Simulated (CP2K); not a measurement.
# AlNH6 (SMILES [NH3+][AlH3-]) at PM6

Aim: the energy difference between two shapes of AlNH6 at PM6, from 2 runs. 

The calculation is run with CP2K 2026.2.

2 further runs of the same task are left out: 1 that didn't finish, 1 set aside as unsound or not needed.

### Step 1. The system as given

AlNH6 has 8 atoms, charge 0, and is taken as a singlet. SMILES: `[NH3+][AlH3-]`. Geometry: relaxed at PBE0-D4/def2-TZVP.

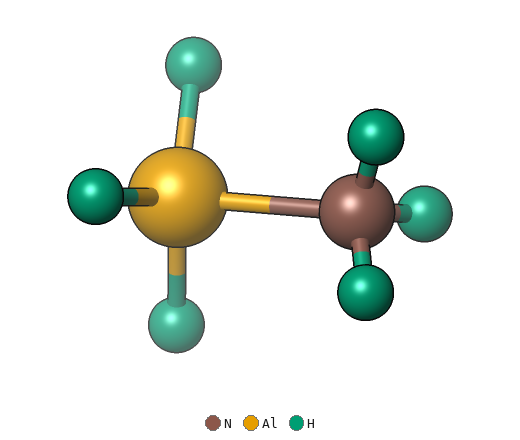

The structure, seen from a chosen angle (nitrogen brown, aluminium amber, hydrogen teal).

### Step 2. Energy and gradient at PM6

Contents of gas.inp:

```
&GLOBAL
  PROJECT gas
  RUN_TYPE ENERGY_FORCE
  PRINT_LEVEL MEDIUM
&END GLOBAL

&FORCE_EVAL
  METHOD Quickstep
  &DFT
    ! Quickstep
    &QS
      METHOD PM6
      EPS_DEFAULT 1.0E-10
      &SE
        &COULOMB
          CUTOFF [angstrom] 50
          RC_RANGE [angstrom] 0
        &END COULOMB
        &EXCHANGE
          CUTOFF [angstrom] 50
          RC_RANGE [angstrom] 0
        &END EXCHANGE
      &END SE
    &END QS
    &POISSON
      PERIODIC NONE
      POISSON_SOLVER ANALYTIC
    &END POISSON
    &SCF
      SCF_GUESS ATOMIC
      EPS_SCF 1.0E-07
      MAX_SCF 100
      ADDED_MOS 4
      &DIAGONALIZATION
        ALGORITHM STANDARD
      &END DIAGONALIZATION
      &MIXING
        METHOD DIRECT_P_MIXING
        ALPHA 0.4
      &END MIXING
    &END SCF
    ! extra output
    &PRINT
      &MOMENTS
        PERIODIC F
        REFERENCE COM
        MAX_MOMENT 1
      &END MOMENTS
      &MO ON
        ENERGIES T
        OCCUPATION_NUMBERS T
        NDIGITS 6
        &EACH
          QS_SCF 0
        &END EACH
        ADD_LAST NUMERIC
      &END MO
      &HIRSHFELD OFF
      &END HIRSHFELD
    &END PRINT
  &END DFT
  ! structure
  &SUBSYS
    &CELL
      ABC 13.2 12.7 13.2
      PERIODIC NONE
    &END CELL
    &COORD
      N     -0.285300    -0.098100    -0.947700
      Al     0.332200     0.091100     1.009300
      H      0.208600     0.552800    -1.549700
      H     -1.278900     0.088700    -1.035500
      H     -0.112600    -1.036000    -1.294800
      H     -0.061100     1.625500     1.256600
      H      1.886900    -0.253000     0.823700
      H     -0.597500    -1.028100     1.682600
    &END COORD
    &TOPOLOGY
      &CENTER_COORDINATES
      &END CENTER_COORDINATES
    &END TOPOLOGY
  &END SUBSYS
  &PRINT
    &FORCES ON
    &END FORCES
  &END PRINT
&END FORCE_EVAL
```

Started as:

```bash
$ OMP_NUM_THREADS=1 cp2k.psmp -i gas.inp > gas.out 2>&1
```

The program printed:

```text
CP2K| version string:                                       CP2K version 2026.2
[...]
 GLOBAL| Method name                                                        CP2K
[...]
 GLOBAL| Run type                                                   ENERGY_FORCE
[...]
                             - Atoms:                                          8
[...]
                             - Spherical basis functions:                     19
[...]
 Number of electrons:                                                         14
[...]
     1 P_Mix/Diag. 0.40E+00    0.0     0.82907510        -7.2656075274 -7.27E+00
[...]
    15 DIIS/Diag.  0.59E-07    0.0     0.00000005       -11.3710195588 -1.35E-12
  *** SCF run converged in    15 steps ***
  Core-core repulsion energy [eV]:                            513.69102699795474
  Core Hamiltonian energy [eV]:                              -485.37563607410874
  Two-electron integral energy [eV]:                         -675.47313795798152
  Electronic energy [eV]:                                    -823.11220505309939
  Total energy [eV]:                                         -309.42117805514471
  Atomic reference energy [eV]:                               312.39851154413242
  Heat of formation [kcal/mol]:                                68.65894677415081
[...]
 SE_DIPOLE| Moment [Debye]          1.70220405       0.52171263       5.39628733
 SE_DIPOLE| Derivative [a.u.]       0.00000000       0.00000000       0.00000000
 ENERGY| Total FORCE_EVAL ( QS ) energy [hartree]            -11.371019558808406
 FORCES| Atomic forces [hartree/bohr]
 FORCES|   Atom     x               y               z               |f|
 FORCES|      1  1.68174308E-04  4.00311644E-05  3.93380141E-04   4.29689454E-04
 FORCES|      2  3.14938477E-03  9.80865425E-04  1.01242881E-02   1.06480952E-02
 FORCES|      3  1.96797485E-03  2.73035130E-03 -2.96384154E-03   4.48465159E-03
 FORCES|      4 -4.39054506E-03  7.60070616E-04 -7.84311583E-04   4.52434944E-03
 FORCES|      5  6.02524669E-04 -4.03827970E-03 -1.88274468E-03   4.49616130E-03
 FORCES|      6  2.92685951E-03 -1.11898498E-02 -1.64221981E-03   1.16822999E-02
 FORCES|      7 -1.12709817E-02  2.52285690E-03  1.51467610E-03   1.16487802E-02
 FORCES|      8  6.84660869E-03  8.19395414E-03 -4.75922672E-03   1.16904736E-02
 FORCES| Sum     1.04083409E-16 -2.28983499E-16 -1.11022302E-16
 FORCES| Total atomic force                                       2.74941358E-16
[...]
```

It took 1.4 s on 1 thread of Intel Xeon 6975P-C (Granite Rapids), shared host; peak memory 0.18 GiB.

### Step 3. The distorted shape

Contents of molecule.inp:

```
&GLOBAL
    PROJECT_NAME molecule
    RUN_TYPE ENERGY_FORCE
    PRINT_LEVEL MEDIUM
&END
&FORCE_EVAL
    METHOD QS
    &DFT
        CHARGE 0
        MULTIPLICITY 1
        &QS
            METHOD PM6
            EPS_DEFAULT 1.0E-10
            &SE
                &COULOMB
                    CUTOFF [angstrom] 50
                    RC_RANGE [angstrom] 0
                &END
                &EXCHANGE
                    CUTOFF [angstrom] 50
                    RC_RANGE [angstrom] 0
                &END
            &END
        &END
        ! cluster boundary conditions
        &POISSON
            PERIODIC NONE
            POISSON_SOLVER ANALYTIC
        &END
        &SCF
            SCF_GUESS ATOMIC
            EPS_SCF 1.0E-07
            MAX_SCF 100
            ADDED_MOS 4
            &DIAGONALIZATION
                ALGORITHM STANDARD
            &END
            &MIXING
                METHOD DIRECT_P_MIXING
                ALPHA 0.4
            &END
        &END
        ! extra output
        &PRINT
            &MOMENTS
                PERIODIC F
                REFERENCE COM
                MAX_MOMENT 1
            &END
            &MO ON
                ENERGIES T
                OCCUPATION_NUMBERS T
                NDIGITS 6
                &EACH
                    QS_SCF 0
                &END
                ADD_LAST NUMERIC
            &END
            &HIRSHFELD OFF
            &END
        &END
    &END
    &SUBSYS
        ! vacuum box
        &CELL
            ABC [angstrom] 13.2 12.9 13.4
            PERIODIC NONE
        &END
        &COORD
            N     -0.231451     0.029792    -0.996321
            Al     0.291927     0.160219     1.058712
            H      0.315687     0.550976    -1.658894
            H     -1.254633     0.184425    -0.971771
            H     -0.064459    -1.151961    -1.294062
            H     -0.105175     1.712147     1.256659
            H      1.903252    -0.123543     0.736378
            H     -0.599945    -1.014808     1.787440
        &END
        &TOPOLOGY
            &CENTER_COORDINATES
            &END
        &END
    &END
    &PRINT
        &FORCES ON
        &END
    &END
&END
```

Started as:

```bash
$ OMP_NUM_THREADS=1 cp2k.psmp molecule.inp > molecule.out
```

The program printed:

```text
CP2K| version string:                                       CP2K version 2026.2
[...]
 GLOBAL| Method name                                                        CP2K
[...]
 GLOBAL| Run type                                                   ENERGY_FORCE
[...]
                             - Atoms:                                          8
[...]
                             - Spherical basis functions:                     19
[...]
 Number of electrons:                                                         14
[...]
     1 P_Mix/Diag. 0.40E+00    0.0     0.83331816        -7.4510746191 -7.45E+00
[...]
    15 DIIS/Diag.  0.74E-07    0.0     0.00000008       -11.3422377553 -1.77E-12
  *** SCF run converged in    15 steps ***
  Core-core repulsion energy [eV]:                            497.63632503488560
  Core Hamiltonian energy [eV]:                              -483.82297710066649
  Two-electron integral energy [eV]:                         -644.90266657362395
  Electronic energy [eV]:                                    -806.27431038747852
  Total energy [eV]:                                         -308.63798535259281
  Atomic reference energy [eV]:                               312.39851154413242
  Heat of formation [kcal/mol]:                                86.71980098390095
[...]
 SE_DIPOLE| Moment [Debye]          1.70058974       0.99796561       5.05168181
 SE_DIPOLE| Derivative [a.u.]       0.00000000       0.00000000       0.00000000
 ENERGY| Total FORCE_EVAL ( QS ) energy [hartree]            -11.342237755329384
 FORCES| Atomic forces [hartree/bohr]
 FORCES|   Atom     x               y               z               |f|
 FORCES|      1  2.87606709E-04 -9.34727935E-02  9.93383371E-03   9.39996111E-02
 FORCES|      2  2.29263844E-02 -3.75081184E-03 -5.43861676E-03   2.38593010E-02
 FORCES|      3 -6.91918881E-03  6.91020727E-03  1.89899148E-04   9.78070549E-03
 FORCES|      4  1.11212852E-02  4.39273807E-03 -1.74805229E-02   2.11789474E-02
 FORCES|      5 -1.22112072E-02  7.80463008E-02  1.73273122E-02   8.08738177E-02
 FORCES|      6  2.16726974E-03 -1.69669366E-02  4.68540616E-04   1.71112106E-02
 FORCES|      7 -3.28627071E-02  3.58668661E-03  1.06794876E-02   3.47400819E-02
 FORCES|      8  1.54905570E-02  2.12546092E-02 -1.56799336E-02   3.06198642E-02
 FORCES| Sum    -2.28983499E-16  6.24500451E-17  1.38777878E-17
 FORCES| Total atomic force                                       2.37752064E-16
[...]
```

Run time: 0.91 s. Hardware: 1 thread of Intel Xeon 6975P-C (Granite Rapids), shared host; peak memory 0.18 GiB.

### Step 4. Outcome

Level: PM6.

```
                                                  quantity          value
                                 first shape: total energy   -11.37102 Eh
                                first shape: dipole moment         5.68 D
                                  first shape: HOMO energy      -10.34 eV
                                  first shape: LUMO energy        1.89 eV
                                first shape: HOMO–LUMO gap       12.23 eV
    first shape: heat of formation at this unrelaxed shape  68.7 kcal/mol
                     first shape: largest force on an atom     0.601 eV/Å
                             distorted shape: total energy   -11.34224 Eh
                            distorted shape: dipole moment         5.42 D
                              distorted shape: HOMO energy       -9.97 eV
                              distorted shape: LUMO energy        1.55 eV
                            distorted shape: HOMO–LUMO gap       11.52 eV
distorted shape: heat of formation at this unrelaxed shape  86.7 kcal/mol
                 distorted shape: largest force on an atom     4.834 eV/Å
                    energy change with the atoms displaced       0.783 eV
```

In words: With the atoms displaced the energy rises by 0.78 eV (75.6 kJ/mol). The first shape isn't relaxed at this level, so the change isn't measured from a minimum. The largest force (first shape) is 0.60 eV/Å: the shape isn't a stationary point for this species at this level.
